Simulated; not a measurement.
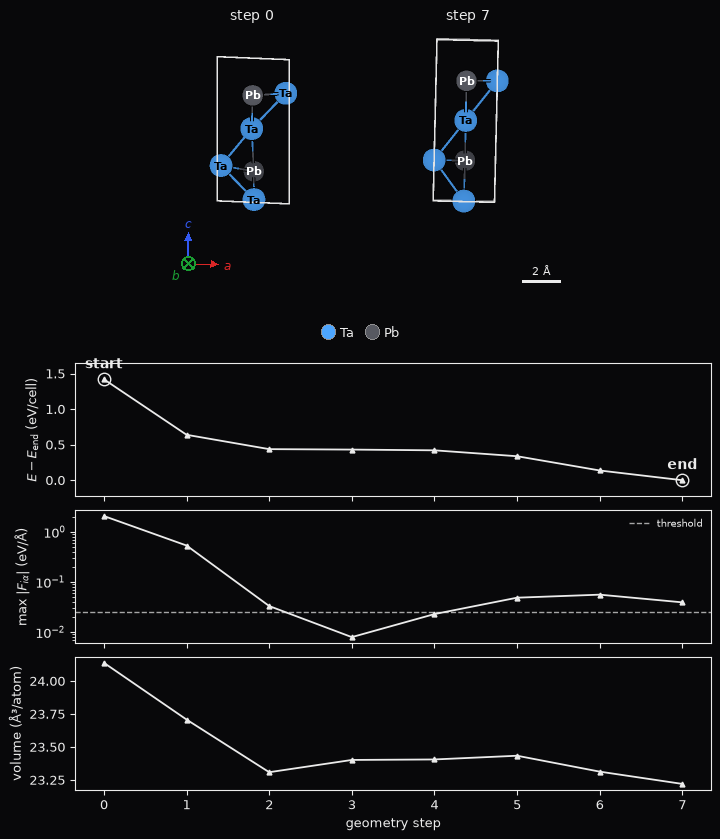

First and last geometry of a relaxation of crystalline Ta₂Pb (a generated structure, set up in P1) (coarse preliminary run), with the history of the run. The picture is a ball-and-stick view of the cell of the calculation, seen along the b axis.

Level of theory: DFT PBE, scalar-relativistic, plane waves, PAW. (plane-wave cutoff 420 eV; k-point mesh 6 × 4 × 4; occupations gaussian; smearing width 0.2 eV; no spin polarisation; cell and atoms relaxed; force threshold 0.025 eV/Å; at most 60 steps)

> Did the run converge, and what did it change?

The run was cut off at its time limit before the relaxation converged, so the last structure is only a point on the way. After 7 geometry steps the energy has fallen by 1.420 eV per cell of the calculation. Largest force component: 2.1 eV/Å at the start, 0.039 eV/Å at the end. Pressure: 0.50 GPa at the start and 1.55 GPa at the end. The largest move relative to the cell is that of a Pb atom, 0.35 Å roughly along [0 1 1]. Largest moves by element: Pb 0.35 Å, Ta 0.24 Å. Cell: a 3.861 → 3.283 Å (−15.0 %), b 4.865 → 4.915 Å (+1.0 %), c 7.719 → 8.635 Å (+11.9 %), α 91.5° → 90.4°, β 92.4° → 90.0°. Volume −3.8 %. Among the contacts that change: Pb–Pb 3.861 → 3.283 Å, Ta–Ta 3.861 → 3.283 Å, Pb–Ta 2.715 → 3.243 Å, Ta–Ta 3.086 → 2.714 Å. The space group stays P1 (No. 1). Cost: 9.6 min on 1 thread of Intel(R) Xeon(R) Processor @ 2.50GHz (Skylake/Cascade Lake) (shared host), peak memory 0.56 GiB.
